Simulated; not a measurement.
## Electronic structure of F2O2S in real space

Input file:

```
crystal:
  periodic: [false, false, false]
  atoms:
    - symbol: F
      position_ang: [-0.973947, 0.961974, -1.122238]
    - symbol: F
      position_ang: [1.211823, 1.037993, -0.297423]
    - symbol: O
      position_ang: [-0.523543, 0.007900, 1.084123]
    - symbol: O
      position_ang: [0.321005, -1.111475, -1.050760]
    - symbol: S
      position_ang: [-0.018627, 0.030438, -0.255902]
basis:
  gaussian: {orbitals: def2-TZVPD}
hamiltonian: {xc: {name: PBE0}}
output: {forces: true, orbitals: {seedname: orbitals}}
```

Command:

```sh
dft run input.yaml --threads 1 --pin off --max-ram 2610MiB --events-out events.jsonl --progress --plain --runs-dir runs
```

Geometry: r2SCAN-D4/def2-SVP.

Computed with an electronic-structure code, isolated molecule in a Gaussian basis; Kohn-Sham density functional theory, functional PBE0.

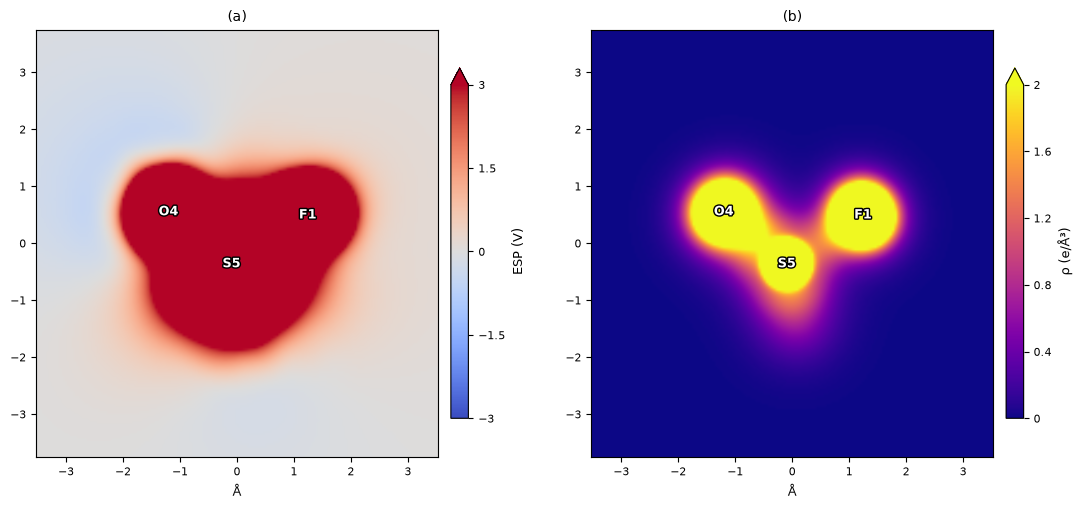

Figure 1. (a) molecular electrostatic potential; (b) total electron density on the plane of atoms F1, S5 and O4.

Read the bonding off the picture.

Answer. Atoms in the plane: F, O and S.
S–O (1.43 Å): ρ is about 2.4 e/Å³ halfway.
S–F (1.59 Å): ρ at the midpoint is about 1.6 e/Å³.
In this plane, outside the dense part of the molecule, the potential is most negative (−0.5 V) near O4.

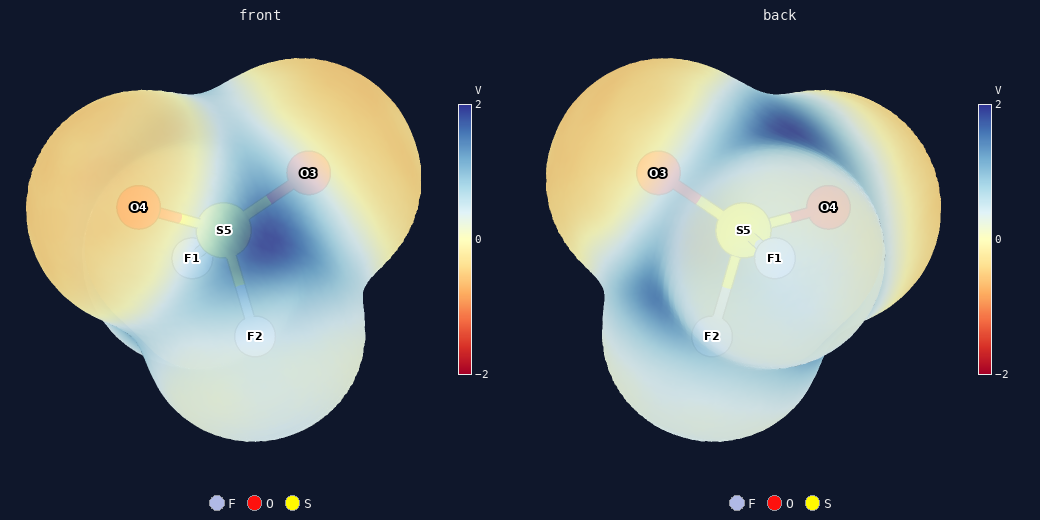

Figure 2. The electrostatic potential painted on the density surface at 0.002 e/bohr³, seen from the front and from behind; red is negative and blue positive.

Which sites attract a positive test charge, and which a negative one?

Answer. A positive charge is drawn to the negative regions and a negative charge to the positive ones. The most negative region (about −0.5 V) lies over O3 and O4, the most positive (about +1.8 V) over S5.

What dipole moment does the calculation give?

Answer. Its dipole moment is 0.77 D.

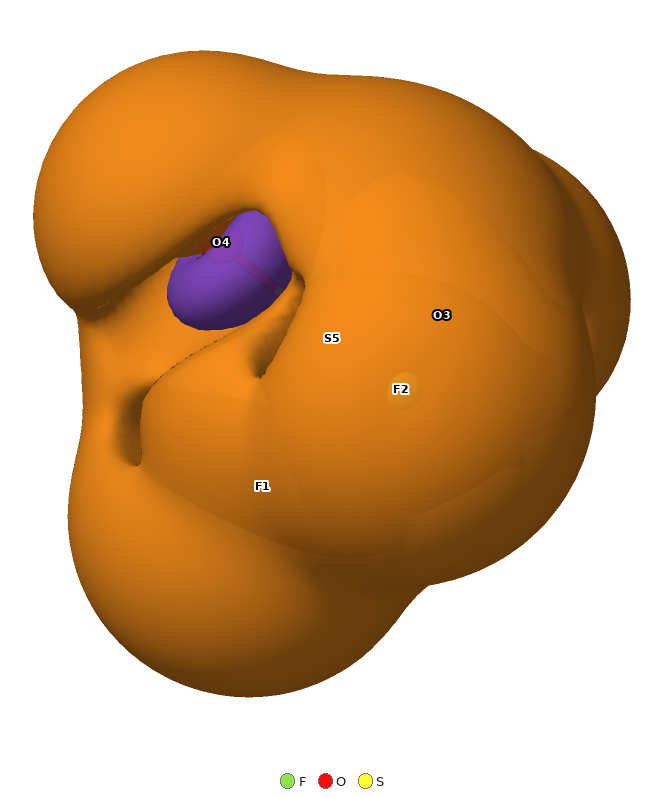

Figure 3. One frontier orbital at ±0.04 Å⁻³ᐟ² (orange and purple are the two phases), seen at a tilt.

Which orbital is it: HOMO or LUMO?

Answer. The LUMO, at −1.23 eV. By Hirshfeld shares it lies mainly on S5 (about 35 %), F1 (about 15 %), F2 (about 15 %), O3 (about 15 %) and O4 (about 15 %).

Timing: the run behind this (5 atoms in its input) took 22 s (wall time) on one thread of AMD EPYC (Zen 3). The host was shared with other jobs. The program was a development build.
